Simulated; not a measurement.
## Molecular dynamics, with input and output: WH₂Cl₂OF₄ (part 1 of 5)

System: WH₂Cl₂OF₄.
Method: RKS PBE/def2-SVP.

It belongs to a series of runs on one base structure; here: dynamics from the highest image of the converged band. Figures and captions count atoms from 1; the log counts them from 0 in places.

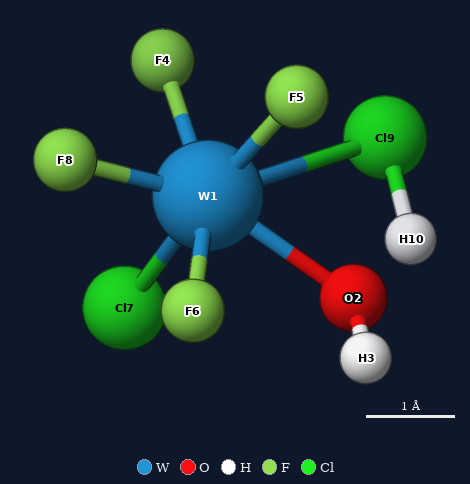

The input geometry (ball-and-stick view, seen at a tilt; atoms are numbered from 1 in the order of the input). Sticks mark near contacts. Bond lengths as drawn: Cl–H 1.46 Å, Cl–W 2.30 to 2.84 Å, F–W 1.87 to 1.90 Å, H–O 0.98 Å and O–W 2.03 Å.

The input
```yaml
crystal:
  periodic: [false, false, false]
  atoms:
    - { symbol: W, position_ang: [0.114277, -0.178135, 0.000619] }
    - { symbol: O, position_ang: [-0.284461, -0.628517, 1.941399] }
    - { symbol: H, position_ang: [-1.159876, -0.38767, 2.308022] }
    - { symbol: F, position_ang: [1.700132, -0.237122, -1.000185] }
    - { symbol: F, position_ang: [0.695203, 1.486591, 0.632013] }
    - { symbol: F, position_ang: [-1.714871, 0.260575, 0.287512] }
    - { symbol: Cl, position_ang: [-0.267209, -2.377921, -0.534824] }
    - { symbol: F, position_ang: [-0.466807, 0.484458, -1.651617] }
    - { symbol: Cl, position_ang: [2.221159, -1.098216, 1.662809] }
    - { symbol: H, position_ang: [0.931053, -0.953143, 2.325754] }
basis:
  gaussian: { orbitals: def2-SVP }
hamiltonian:
  xc: pbe
md:
  timestep: 0.5
  n_steps: 200
  ensemble: nve
  temperature: 100.0
  initial_velocities: maxwell_boltzmann
  seed: 3944
```

Machine: 4 threads of Intel Xeon (Granite Rapids), 32 GiB of memory available, shared host.

Launched with:
```bash
dft run input.yaml --threads 4 --pin off --max-ram 5120MiB --backend cpu --events-out ev --progress --plain --runs-dir out
```

What the program printed
```
Engine: dft, x86_64-unknown-linux-gnu
Functional definition: PBE
  parameter kappa = 0.804
  parameter beta = 0.06672455060314922
  exchange = pbe_x(kappa = kappa, mu = beta*pi^2/3)
  correlation = pbe_c(beta = beta)
1548 factors; their error is unknown
mean field evaluation 1: about -39770.7418 eV, gradient 9.2e1 eV
mean field evaluation 2: about -39503.9505 eV, gradient 3.3e2 eV
mean field evaluation 4: about -39782.2005 eV, gradient 4.5e1 eV
mean field evaluation 8: about -39786.0986 eV, gradient 6.5e-1 eV
mean field evaluation 16: about -39786.0099 eV, gradient 1.9e-2 eV
mean field -39786.00986273 eV, -1462.1088945291 hartree, gradient 4.6e-5 eV, S^2 0.000000; 0 other end points of the search recorded, 0 dependent functions left out
the calculation of the forces begins
reference -39786.00993439 eV, -1462.1088971627 hartree; 47, 47 occupied and 101, 101 virtual orbitals, 1548 factors
md step     0: t =     0.00 fs  T =   100.0 K  F+E_penalty+E_count = -39786.00986273 eV  E_kin = 0.103408 eV  conserved = -39785.90645473 eV  (35 SCF iters)
these checks for a lower state are left out or cut short: starts, cluster_reference, orbital_swaps, neighbouring_geometries, increment
1548 factors; their error is unknown
mean field -39786.00953476 eV, -1462.1088824765 hartree, gradient 1.5e-5 eV, S^2 0.000000; 0 other end points of the search recorded, 0 dependent functions left out
the calculation of the forces begins
reference -39786.00960640 eV, -1462.1088851094 hartree; 47, 47 occupied and 101, 101 virtual orbitals, 1548 factors
md step     1: t =     0.50 fs  T =    99.7 K  F+E_penalty+E_count = -39786.00953476 eV  E_kin = 0.103082 eV  conserved = -39785.90645289 eV  (34 SCF iters)
[... from here on the SCF iterations and repeated set-up lines of each step are left out, up to the last step ...]
md step     2: t =     1.00 fs  T =    98.8 K  F+E_penalty+E_count = -39786.00856922 eV  E_kin = 0.102119 eV  conserved = -39785.90645044 eV  (34 SCF iters)
md step     3: t =     1.50 fs  T =    97.2 K  F+E_penalty+E_count = -39786.00700297 eV  E_kin = 0.100555 eV  conserved = -39785.90644755 eV  (34 SCF iters)
md step     4: t =     2.00 fs  T =    95.2 K  F+E_penalty+E_count = -39786.00488085 eV  E_kin = 0.098436 eV  conserved = -39785.90644472 eV  (34 SCF iters)
md step     5: t =     2.50 fs  T =    92.7 K  F+E_penalty+E_count = -39786.00225281 eV  E_kin = 0.095812 eV  conserved = -39785.90644108 eV  (34 SCF iters)
md step     6: t =     3.00 fs  T =    89.7 K  F+E_penalty+E_count = -39785.99917910 eV  E_kin = 0.092742 eV  conserved = -39785.90643661 eV  (34 SCF iters)
md step     7: t =     3.50 fs  T =    86.4 K  F+E_penalty+E_count = -39785.99573356 eV  E_kin = 0.089302 eV  conserved = -39785.90643116 eV  (34 SCF iters)
md step     8: t =     4.00 fs  T =    82.8 K  F+E_penalty+E_count = -39785.99200595 eV  E_kin = 0.085581 eV  conserved = -39785.90642480 eV  (34 SCF iters)
md step     9: t =     4.50 fs  T =    79.0 K  F+E_penalty+E_count = -39785.98809958 eV  E_kin = 0.081681 eV  conserved = -39785.90641838 eV  (34 SCF iters)
md step    10: t =     5.00 fs  T =    75.1 K  F+E_penalty+E_count = -39785.98412213 eV  E_kin = 0.077710 eV  conserved = -39785.90641208 eV  (34 SCF iters)
md step    11: t =     5.50 fs  T =    71.3 K  F+E_penalty+E_count = -39785.98017650 eV  E_kin = 0.073770 eV  conserved = -39785.90640659 eV  (34 SCF iters)
md step    12: t =     6.00 fs  T =    67.6 K  F+E_penalty+E_count = -39785.97635085 eV  E_kin = 0.069949 eV  conserved = -39785.90640229 eV  (34 SCF iters)
md step    13: t =     6.50 fs  T =    64.1 K  F+E_penalty+E_count = -39785.97271390 eV  E_kin = 0.066315 eV  conserved = -39785.90639902 eV  (34 SCF iters)
md step    14: t =     7.00 fs  T =    60.8 K  F+E_penalty+E_count = -39785.96931692 eV  E_kin = 0.062920 eV  conserved = -39785.90639644 eV  (34 SCF iters)
md step    15: t =     7.50 fs  T =    57.8 K  F+E_penalty+E_count = -39785.96620034 eV  E_kin = 0.059806 eV  conserved = -39785.90639398 eV  (34 SCF iters)
md step    16: t =     8.00 fs  T =    55.1 K  F+E_penalty+E_count = -39785.96340249 eV  E_kin = 0.057011 eV  conserved = -39785.90639124 eV  (34 SCF iters)
md step    17: t =     8.50 fs  T =    52.8 K  F+E_penalty+E_count = -39785.96096571 eV  E_kin = 0.054577 eV  conserved = -39785.90638829 eV  (34 SCF iters)
md step    18: t =     9.00 fs  T =    50.8 K  F+E_penalty+E_count = -39785.95893604 eV  E_kin = 0.052551 eV  conserved = -39785.90638553 eV  (34 SCF iters)
md step    19: t =     9.50 fs  T =    49.3 K  F+E_penalty+E_count = -39785.95735653 eV  E_kin = 0.050973 eV  conserved = -39785.90638363 eV  (34 SCF iters)
md step    20: t =    10.00 fs  T =    48.2 K  F+E_penalty+E_count = -39785.95625649 eV  E_kin = 0.049873 eV  conserved = -39785.90638331 eV  (36 SCF iters)
md step    21: t =    10.50 fs  T =    47.6 K  F+E_penalty+E_count = -39785.95564112 eV  E_kin = 0.049256 eV  conserved = -39785.90638476 eV  (34 SCF iters)
md step    22: t =    11.00 fs  T =    47.5 K  F+E_penalty+E_count = -39785.95548764 eV  E_kin = 0.049100 eV  conserved = -39785.90638779 eV  (34 SCF iters)
md step    23: t =    11.50 fs  T =    47.7 K  F+E_penalty+E_count = -39785.95574866 eV  E_kin = 0.049357 eV  conserved = -39785.90639169 eV  (33 SCF iters)
md step    24: t =    12.00 fs  T =    48.3 K  F+E_penalty+E_count = -39785.95636267 eV  E_kin = 0.049967 eV  conserved = -39785.90639573 eV  (33 SCF iters)
md step    25: t =    12.50 fs  T =    49.2 K  F+E_penalty+E_count = -39785.95726619 eV  E_kin = 0.050867 eV  conserved = -39785.90639931 eV  (34 SCF iters)
md step    26: t =    13.00 fs  T =    50.3 K  F+E_penalty+E_count = -39785.95840276 eV  E_kin = 0.052001 eV  conserved = -39785.90640224 eV  (34 SCF iters)
md step    27: t =    13.50 fs  T =    51.6 K  F+E_penalty+E_count = -39785.95972545 eV  E_kin = 0.053321 eV  conserved = -39785.90640457 eV  (34 SCF iters)
md step    28: t =    14.00 fs  T =    53.0 K  F+E_penalty+E_count = -39785.96119355 eV  E_kin = 0.054786 eV  conserved = -39785.90640737 eV  (34 SCF iters)
md step    29: t =    14.50 fs  T =    54.5 K  F+E_penalty+E_count = -39785.96276316 eV  E_kin = 0.056352 eV  conserved = -39785.90641089 eV  (34 SCF iters)
md step    30: t =    15.00 fs  T =    56.1 K  F+E_penalty+E_count = -39785.96438073 eV  E_kin = 0.057966 eV  conserved = -39785.90641510 eV  (34 SCF iters)
md step    31: t =    15.50 fs  T =    57.6 K  F+E_penalty+E_count = -39785.96598056 eV  E_kin = 0.059561 eV  conserved = -39785.90641979 eV  (34 SCF iters)
md step    32: t =    16.00 fs  T =    59.1 K  F+E_penalty+E_count = -39785.96748812 eV  E_kin = 0.061064 eV  conserved = -39785.90642449 eV  (34 SCF iters)
md step    33: t =    16.50 fs  T =    60.3 K  F+E_penalty+E_count = -39785.96882869 eV  E_kin = 0.062400 eV  conserved = -39785.90642847 eV  (34 SCF iters)
md step    34: t =    17.00 fs  T =    61.4 K  F+E_penalty+E_count = -39785.96993814 eV  E_kin = 0.063507 eV  conserved = -39785.90643121 eV  (34 SCF iters)
md step    35: t =    17.50 fs  T =    62.2 K  F+E_penalty+E_count = -39785.97077126 eV  E_kin = 0.064339 eV  conserved = -39785.90643259 eV  (34 SCF iters)
md step    36: t =    18.00 fs  T =    62.7 K  F+E_penalty+E_count = -39785.97130468 eV  E_kin = 0.064872 eV  conserved = -39785.90643276 eV  (34 SCF iters)
md step    37: t =    18.50 fs  T =    63.0 K  F+E_penalty+E_count = -39785.97153381 eV  E_kin = 0.065102 eV  conserved = -39785.90643227 eV  (34 SCF iters)
md step    38: t =    19.00 fs  T =    62.9 K  F+E_penalty+E_count = -39785.97146570 eV  E_kin = 0.065034 eV  conserved = -39785.90643156 eV  (34 SCF iters)
md step    39: t =    19.50 fs  T =    62.5 K  F+E_penalty+E_count = -39785.97111195 eV  E_kin = 0.064681 eV  conserved = -39785.90643085 eV  (34 SCF iters)
md step    40: t =    20.00 fs  T =    61.9 K  F+E_penalty+E_count = -39785.97048530 eV  E_kin = 0.064056 eV  conserved = -39785.90642979 eV  (34 SCF iters)
md step    41: t =    20.50 fs  T =    61.1 K  F+E_penalty+E_count = -39785.96960254 eV  E_kin = 0.063174 eV  conserved = -39785.90642841 eV  (34 SCF iters)
md step    42: t =    21.00 fs  T =    60.0 K  F+E_penalty+E_count = -39785.96848926 eV  E_kin = 0.062063 eV  conserved = -39785.90642605 eV  (36 SCF iters)
md step    43: t =    21.50 fs  T =    58.8 K  F+E_penalty+E_count = -39785.96718690 eV  E_kin = 0.060765 eV  conserved = -39785.90642237 eV  (34 SCF iters)
md step    44: t =    22.00 fs  T =    57.4 K  F+E_penalty+E_count = -39785.96575590 eV  E_kin = 0.059338 eV  conserved = -39785.90641777 eV  (34 SCF iters)
md step    45: t =    22.50 fs  T =    56.0 K  F+E_penalty+E_count = -39785.96427211 eV  E_kin = 0.057860 eV  conserved = -39785.90641257 eV  (34 SCF iters)
md step    46: t =    23.00 fs  T =    54.6 K  F+E_penalty+E_count = -39785.96281968 eV  E_kin = 0.056412 eV  conserved = -39785.90640751 eV  (34 SCF iters)
md step    47: t =    23.50 fs  T =    53.3 K  F+E_penalty+E_count = -39785.96148055 eV  E_kin = 0.055078 eV  conserved = -39785.90640293 eV  (34 SCF iters)
md step    48: t =    24.00 fs  T =    52.2 K  F+E_penalty+E_count = -39785.96032690 eV  E_kin = 0.053928 eV  conserved = -39785.90639926 eV  (34 SCF iters)
md step    49: t =    24.50 fs  T =    51.3 K  F+E_penalty+E_count = -39785.95941690 eV  E_kin = 0.053021 eV  conserved = -39785.90639625 eV  (33 SCF iters)
md step    50: t =    25.00 fs  T =    50.7 K  F+E_penalty+E_count = -39785.95879755 eV  E_kin = 0.052404 eV  conserved = -39785.90639376 eV  (34 SCF iters)
md step    51: t =    25.50 fs  T =    50.4 K  F+E_penalty+E_count = -39785.95850988 eV  E_kin = 0.052119 eV  conserved = -39785.90639100 eV  (34 SCF iters)
md step    52: t =    26.00 fs  T =    50.5 K  F+E_penalty+E_count = -39785.95859684 eV  E_kin = 0.052209 eV  conserved = -39785.90638793 eV  (34 SCF iters)
md step    53: t =    26.50 fs  T =    51.0 K  F+E_penalty+E_count = -39785.95910572 eV  E_kin = 0.052721 eV  conserved = -39785.90638483 eV  (34 SCF iters)
md step    54: t =    27.00 fs  T =    51.9 K  F+E_penalty+E_count = -39785.96008459 eV  E_kin = 0.053702 eV  conserved = -39785.90638237 eV  (34 SCF iters)
md step    55: t =    27.50 fs  T =    53.4 K  F+E_penalty+E_count = -39785.96157152 eV  E_kin = 0.055190 eV  conserved = -39785.90638152 eV  (34 SCF iters)
md step    56: t =    28.00 fs  T =    55.3 K  F+E_penalty+E_count = -39785.96357985 eV  E_kin = 0.057196 eV  conserved = -39785.90638375 eV  (34 SCF iters)
md step    57: t =    28.50 fs  T =    57.7 K  F+E_penalty+E_count = -39785.96608168 eV  E_kin = 0.059692 eV  conserved = -39785.90638927 eV  (34 SCF iters)
md step    58: t =    29.00 fs  T =    60.5 K  F+E_penalty+E_count = -39785.96899932 eV  E_kin = 0.062601 eV  conserved = -39785.90639809 eV  (33 SCF iters)
md step    59: t =    29.50 fs  T =    63.6 K  F+E_penalty+E_count = -39785.97220449 eV  E_kin = 0.065795 eV  conserved = -39785.90640995 eV  (33 SCF iters)
md step    60: t =    30.00 fs  T =    66.8 K  F+E_penalty+E_count = -39785.97552628 eV  E_kin = 0.069102 eV  conserved = -39785.90642380 eV  (33 SCF iters)
md step    61: t =    30.50 fs  T =    69.9 K  F+E_penalty+E_count = -39785.97876830 eV  E_kin = 0.072330 eV  conserved = -39785.90643821 eV  (33 SCF iters)
md step    62: t =    31.00 fs  T =    72.8 K  F+E_penalty+E_count = -39785.98173152 eV  E_kin = 0.075280 eV  conserved = -39785.90645143 eV  (33 SCF iters)
md step    63: t =    31.50 fs  T =    75.2 K  F+E_penalty+E_count = -39785.98424158 eV  E_kin = 0.077780 eV  conserved = -39785.90646141 eV  (33 SCF iters)
md step    64: t =    32.00 fs  T =    77.1 K  F+E_penalty+E_count = -39785.98617916 eV  E_kin = 0.079713 eV  conserved = -39785.90646600 eV  (38 SCF iters)
md step    65: t =    32.50 fs  T =    78.4 K  F+E_penalty+E_count = -39785.98751112 eV  E_kin = 0.081048 eV  conserved = -39785.90646330 eV  (33 SCF iters)
md step    66: t =    33.00 fs  T =    79.2 K  F+E_penalty+E_count = -39785.98831657 eV  E_kin = 0.081864 eV  conserved = -39785.90645229 eV  (33 SCF iters)
md step    67: t =    33.50 fs  T =    79.7 K  F+E_penalty+E_count = -39785.98879836 eV  E_kin = 0.082365 eV  conserved = -39785.90643366 eV  (33 SCF iters)
md step    68: t =    34.00 fs  T =    80.1 K  F+E_penalty+E_count = -39785.98926847 eV  E_kin = 0.082858 eV  conserved = -39785.90641069 eV  (33 SCF iters)
md step    69: t =    34.50 fs  T =    81.0 K  F+E_penalty+E_count = -39785.99009821 eV  E_kin = 0.083710 eV  conserved = -39785.90638822 eV  (34 SCF iters)
md step    70: t =    35.00 fs  T =    82.5 K  F+E_penalty+E_count = -39785.99163883 eV  E_kin = 0.085266 eV  conserved = -39785.90637270 eV  (33 SCF iters)
md step    71: t =    35.50 fs  T =    84.9 K  F+E_penalty+E_count = -39785.99412616 eV  E_kin = 0.087757 eV  conserved = -39785.90636955 eV  (33 SCF iters)
md step    72: t =    36.00 fs  T =    88.2 K  F+E_penalty+E_count = -39785.99760048 eV  E_kin = 0.091219 eV  conserved = -39785.90638123 eV  (33 SCF iters)
md step    73: t =    36.50 fs  T =    92.3 K  F+E_penalty+E_count = -39786.00187130 eV  E_kin = 0.095465 eV  conserved = -39785.90640610 eV  (33 SCF iters)
md step    74: t =    37.00 fs  T =    96.8 K  F+E_penalty+E_count = -39786.00654498 eV  E_kin = 0.100106 eV  conserved = -39785.90643859 eV  (34 SCF iters)
md step    75: t =    37.50 fs  T =   101.2 K  F+E_penalty+E_count = -39786.01111220 eV  E_kin = 0.104641 eV  conserved = -39785.90647095 eV  (34 SCF iters)
md step    76: t =    38.00 fs  T =   105.0 K  F+E_penalty+E_count = -39786.01507006 eV  E_kin = 0.108575 eV  conserved = -39785.90649483 eV  (34 SCF iters)
md step    77: t =    38.50 fs  T =   107.9 K  F+E_penalty+E_count = -39786.01804586 eV  E_kin = 0.111541 eV  conserved = -39785.90650455 eV  (34 SCF iters)
md step    78: t =    39.00 fs  T =   109.7 K  F+E_penalty+E_count = -39786.01988652 eV  E_kin = 0.113388 eV  conserved = -39785.90649824 eV  (34 SCF iters)
md step    79: t =    39.50 fs  T =   110.5 K  F+E_penalty+E_count = -39786.02069358 eV  E_kin = 0.114216 eV  conserved = -39785.90647721 eV  (33 SCF iters)
md step    80: t =    40.00 fs  T =   110.6 K  F+E_penalty+E_count = -39786.02080187 eV  E_kin = 0.114356 eV  conserved = -39785.90644575 eV  (33 SCF iters)
md step    81: t =    40.50 fs  T =   110.5 K  F+E_penalty+E_count = -39786.02070956 eV  E_kin = 0.114299 eV  conserved = -39785.90641015 eV  (33 SCF iters)
md step    82: t =    41.00 fs  T =   110.8 K  F+E_penalty+E_count = -39786.02097840 eV  E_kin = 0.114601 eV  conserved = -39785.90637762 eV  (33 SCF iters)
md step    83: t =    41.50 fs  T =   112.0 K  F+E_penalty+E_count = -39786.02212332 eV  E_kin = 0.115769 eV  conserved = -39785.90635429 eV  (33 SCF iters)
md step    84: t =    42.00 fs  T =   114.3 K  F+E_penalty+E_count = -39786.02451307 eV  E_kin = 0.118168 eV  conserved = -39785.90634490 eV  (33 SCF iters)
md step    85: t =    42.50 fs  T =   117.9 K  F+E_penalty+E_count = -39786.02829516 eV  E_kin = 0.121943 eV  conserved = -39785.90635203 eV  (33 SCF iters)
md step    86: t =    43.00 fs  T =   122.8 K  F+E_penalty+E_count = -39786.03335678 eV  E_kin = 0.126981 eV  conserved = -39785.90637554 eV  (32 SCF iters)
md step    87: t =    43.50 fs  T =   128.5 K  F+E_penalty+E_count = -39786.03932947 eV  E_kin = 0.132917 eV  conserved = -39785.90641230 eV  (35 SCF iters)
md step    88: t =    44.00 fs  T =   134.6 K  F+E_penalty+E_count = -39786.04564147 eV  E_kin = 0.139185 eV  conserved = -39785.90645625 eV  (33 SCF iters)
md step    89: t =    44.50 fs  T =   140.3 K  F+E_penalty+E_count = -39786.05161754 eV  E_kin = 0.145119 eV  conserved = -39785.90649885 eV  (33 SCF iters)
md step    90: t =    45.00 fs  T =   145.1 K  F+E_penalty+E_count = -39786.05661756 eV  E_kin = 0.150088 eV  conserved = -39785.90652950 eV  (33 SCF iters)
md step    91: t =    45.50 fs  T =   148.6 K  F+E_penalty+E_count = -39786.06019728 eV  E_kin = 0.153659 eV  conserved = -39785.90653863 eV  (33 SCF iters)
md step    92: t =    46.00 fs  T =   150.6 K  F+E_penalty+E_count = -39786.06225268 eV  E_kin = 0.155732 eV  conserved = -39785.90652114 eV  (33 SCF iters)
md step    93: t =    46.50 fs  T =   151.5 K  F+E_penalty+E_count = -39786.06309805 eV  E_kin = 0.156620 eV  conserved = -39785.90647844 eV  (33 SCF iters)
md step    94: t =    47.00 fs  T =   151.8 K  F+E_penalty+E_count = -39786.06343181 eV  E_kin = 0.157010 eV  conserved = -39785.90642141 eV  (33 SCF iters)
md step    95: t =    47.50 fs  T =   152.6 K  F+E_penalty+E_count = -39786.06416316 eV  E_kin = 0.157795 eV  conserved = -39785.90636782 eV  (33 SCF iters)
md step    96: t =    48.00 fs  T =   154.5 K  F+E_penalty+E_count = -39786.06613324 eV  E_kin = 0.159797 eV  conserved = -39785.90633640 eV  (33 SCF iters)
md step    97: t =    48.50 fs  T =   158.1 K  F+E_penalty+E_count = -39786.06982386 eV  E_kin = 0.163483 eV  conserved = -39785.90634067 eV  (32 SCF iters)
md step    98: t =    49.00 fs  T =   163.2 K  F+E_penalty+E_count = -39786.07516659 eV  E_kin = 0.168787 eV  conserved = -39785.90638007 eV  (34 SCF iters)
md step    99: t =    49.50 fs  T =   169.3 K  F+E_penalty+E_count = -39786.08154868 eV  E_kin = 0.175107 eV  conserved = -39785.90644152 eV  (34 SCF iters)
md step   100: t =    50.00 fs  T =   175.5 K  F+E_penalty+E_count = -39786.08801155 eV  E_kin = 0.181507 eV  conserved = -39785.90650492 eV  (33 SCF iters)
md step   101: t =    50.50 fs  T =   180.8 K  F+E_penalty+E_count = -39786.09355987 eV  E_kin = 0.187009 eV  conserved = -39785.90655115 eV  (33 SCF iters)
md step   102: t =    51.00 fs  T =   184.6 K  F+E_penalty+E_count = -39786.09745864 eV  E_kin = 0.190890 eV  conserved = -39785.90656868 eV  (33 SCF iters)
md step   103: t =    51.50 fs  T =   186.5 K  F+E_penalty+E_count = -39786.09941829 eV  E_kin = 0.192863 eV  conserved = -39785.90655549 eV  (33 SCF iters)
md step   104: t =    52.00 fs  T =   186.7 K  F+E_penalty+E_count = -39786.09963081 eV  E_kin = 0.193113 eV  conserved = -39785.90651766 eV  (33 SCF iters)
md step   105: t =    52.50 fs  T =   185.9 K  F+E_penalty+E_count = -39786.09867636 eV  E_kin = 0.192210 eV  conserved = -39785.90646680 eV  (33 SCF iters)
md step   106: t =    53.00 fs  T =   184.6 K  F+E_penalty+E_count = -39786.09734897 eV  E_kin = 0.190934 eV  conserved = -39785.90641535 eV  (33 SCF iters)
md step   107: t =    53.50 fs  T =   183.8 K  F+E_penalty+E_count = -39786.09645883 eV  E_kin = 0.190085 eV  conserved = -39785.90637421 eV  (33 SCF iters)
md step   108: t =    54.00 fs  T =   184.0 K  F+E_penalty+E_count = -39786.09665257 eV  E_kin = 0.190300 eV  conserved = -39785.90635246 eV  (33 SCF iters)
md step   109: t =    54.50 fs  T =   185.6 K  F+E_penalty+E_count = -39786.09827468 eV  E_kin = 0.191920 eV  conserved = -39785.90635447 eV  (35 SCF iters)
md step   110: t =    55.00 fs  T =   188.5 K  F+E_penalty+E_count = -39786.10129336 eV  E_kin = 0.194912 eV  conserved = -39785.90638088 eV  (33 SCF iters)
md step   111: t =    55.50 fs  T =   192.3 K  F+E_penalty+E_count = -39786.10529550 eV  E_kin = 0.198869 eV  conserved = -39785.90642649 eV  (33 SCF iters)
md step   112: t =    56.00 fs  T =   196.4 K  F+E_penalty+E_count = -39786.10956457 eV  E_kin = 0.203082 eV  conserved = -39785.90648216 eV  (34 SCF iters)
md step   113: t =    56.50 fs  T =   199.9 K  F+E_penalty+E_count = -39786.11323317 eV  E_kin = 0.206699 eV  conserved = -39785.90653435 eV  (34 SCF iters)
```

Cost: the PBE/def2-SVP dynamics run behind this (10 atoms in its input) took 3.9 min on 4 threads of Intel Xeon 6975P-C (Granite Rapids). The machine was shared with other jobs. The program was a development build.
